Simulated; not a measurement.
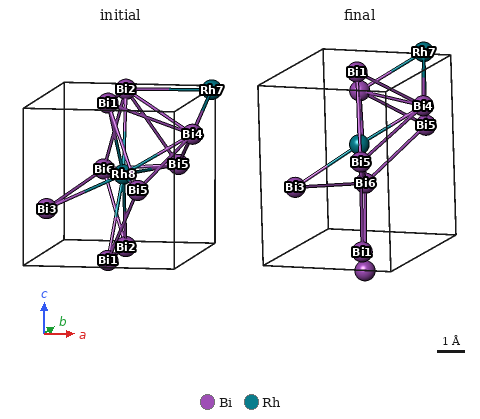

The structure of crystalline Bi3Rh (built on the A15_223 type) (coarse preliminary run) before (left) and after (right) a relaxation, at one scale.

A ball-and-stick model of the cell of the calculation, reduced to other axes, seen slightly off an axis. Lengths and directions refer to the drawn axes.

Case: A15 type (Pm-3n, No. 223); cell x1, atoms moved at random (sigma 0.15 Å) and cell strained at random (1.5 %), then relaxed without symmetry.

These are results of DFT PBE, scalar-relativistic, plane waves, PAW, not measurements. (plane-wave cutoff 420 eV; k-point mesh 4 × 4 × 4; occupations gaussian; smearing width 0.1 eV; no spin polarisation; cell and atoms relaxed; force threshold 0.015 eV/Å; at most 120 steps)

> Summarise the run.

The run was cut off at its time limit before the relaxation converged, so the last structure is only a point on the way. The atom that moves furthest relative to the cell is Bi2 (1.46 Å along [−1 1 −2]). By element the largest moves are Bi 1.46 Å, Rh 1.19 Å. The drawn cell changes as follows: a 5.834 → 4.814 Å (−17.5 %), b 5.916 → 6.853 Å (+15.9 %), c 5.992 → 6.803 Å (+13.5 %), α 89.7° → 85.0°, β 89.0° → 93.9°, γ 88.6° → 73.9°; the volume changes by +3.4 %. Among the contacts that change: Bi6–Rh7 3.506 → 5.813 Å, Bi2–Bi5 5.365 → 3.227 Å, Bi6–Rh7 (another image) 5.021 → 3.009 Å, Bi2–Rh8 3.506 → 5.499 Å. Bonds break: Bi1–Bi2 (2.95 → 4.22 Å). Bond angles that change, for instance: Bi4–Bi1–Rh7 61.1° → 112.7°, Bi6–Bi5–Rh8 72.2° → 119.7°, Bi3–Bi5–Rh7 101.4° → 134.2°. The space group stays P1 (No. 1). Over 15 geometry steps the energy falls by 3.162 eV per cell of the calculation. The largest force component goes from 0.95 to 0.014 eV/Å. Pressure: 3.22 GPa at the start and 0.13 GPa at the end.

Timing: the PBE cell relaxation behind this (8 atoms in its input) was stopped at its time limit after 13 min of wall time on one thread of Intel Xeon Platinum 8488C (Sapphire Rapids), with a peak memory of 0.71 GiB. Command: `dft run input.yaml --threads 1 --pin off --max-ram 2560MiB --backend cpu --events-out ev --progress --plain --runs-dir out`. The host was shared, so the time is rough. The program was a development build.
